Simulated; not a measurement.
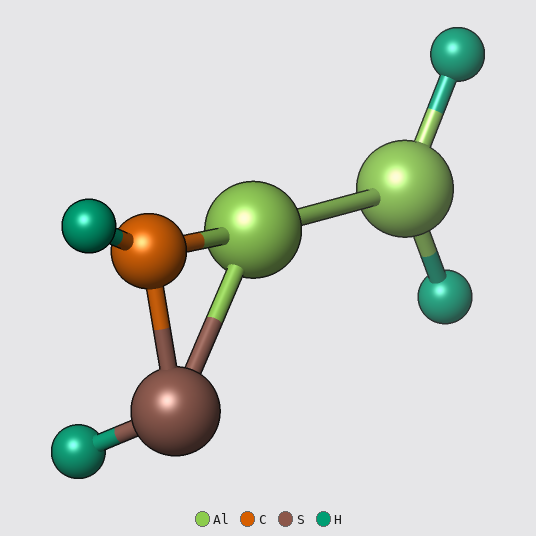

The computed structure is the end point of a PBE0-D4/def2-TZVP optimisation. No frequency run is at hand to confirm it as a minimum. Method: RKS PBE0-D4/def2-TZVPP.

What does the calculation give?

The species is CH4Al2S.
- HOMO energy (Kohn–Sham orbital): −5.49 eV
- LUMO energy (Kohn–Sham orbital): −2.80 eV
- HOMO–LUMO gap: 2.68 eV
- dispersion correction: −14.4 kJ/mol

The PBE0-D4/def2-TZVPP run behind this (8 atoms in its input) took 3.8 s (wall time) on 2 threads of Arm Neoverse V1. The host was shared, so the time is rough. The program was a development build.
